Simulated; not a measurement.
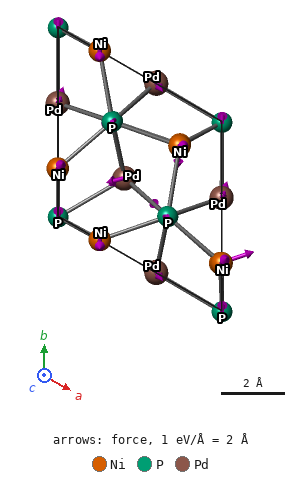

Starting geometry of a crystal of Ni6P5Pd6 (a generated structure, set up in P1) (coarse preliminary run) with the computed forces as purple arrows. The picture is a ball-and-stick view of the cell of the calculation, seen along the c axis.

Case: 1 of 6 P atoms taken out at random.

These are results of an electronic-structure code, DFT PBE, scalar-relativistic, plane waves, PAW, not measurements. (plane-wave cutoff 420 eV; k-point mesh 3 × 3 × 2; occupations gaussian; smearing width 0.1 eV; mesh shifted by (0, 0, 0.5); no spin polarisation; cell and atoms relaxed; force threshold 0.04 eV/Å; at most 50 steps)

**Is this structure relaxed? If not, where do the atoms go?**

It isn't relaxed: the largest force vector, on a P atom, is 0.64 eV/Å. The atoms end up moving mostly along the starting forces (cosine between the two patterns 0.89). After 3 accepted moves (4 points after the start) the energy has fallen by 22.1 meV per atom. The largest force component goes from 0.55 to 0.0092 eV/Å. Pressure: −6.42 GPa at the start and 0.02 GPa at the end. At 1 point the geometry stayed and the basis and grid were re-selected for the new cell (energy shift of 0.2 meV per atom at most each time). The atom that moves furthest relative to the cell is a Pd atom (0.090 Å roughly along [−1 −1 0]). Largest moves by element: Pd 0.090 Å, P 0.081 Å, Ni 0.068 Å. The volume changes by −3.8 %, with a 6.035 → 5.925 Å (−1.8 %), b 6.035 → 5.926 Å (−1.8 %), c 7.289 → 7.275 Å (−0.2 %). Among the contacts that change: Ni–P 2.352 → 2.243 Å, P–Pd 2.627 → 2.531 Å, Ni–P 2.419 → 2.338 Å, P–Pd 2.598 → 2.531 Å. Bond angles that change, for instance: P–Pd–P 155.3° → 150.8°, P–Ni–P 112.5° → 117.0°, P–Pd–P 154.5° → 150.8°. The space group (tolerance 0.01 Å) goes from P1 (No. 1) to P-62m (No. 189).

Limits of the set-up: the k-point mesh is coarse for a cell with partly filled bands.

The PBE cell relaxation behind this (17 atoms in its input) took 56 s on 4 threads of Arm Neoverse V2, with a peak memory of 1 GiB. Launch command: `dft run input.yaml --threads 4 --pin off --max-ram 9216MiB --backend cpu --events-out ev --progress --plain --runs-dir out`. The host was shared, and the program was a development build.
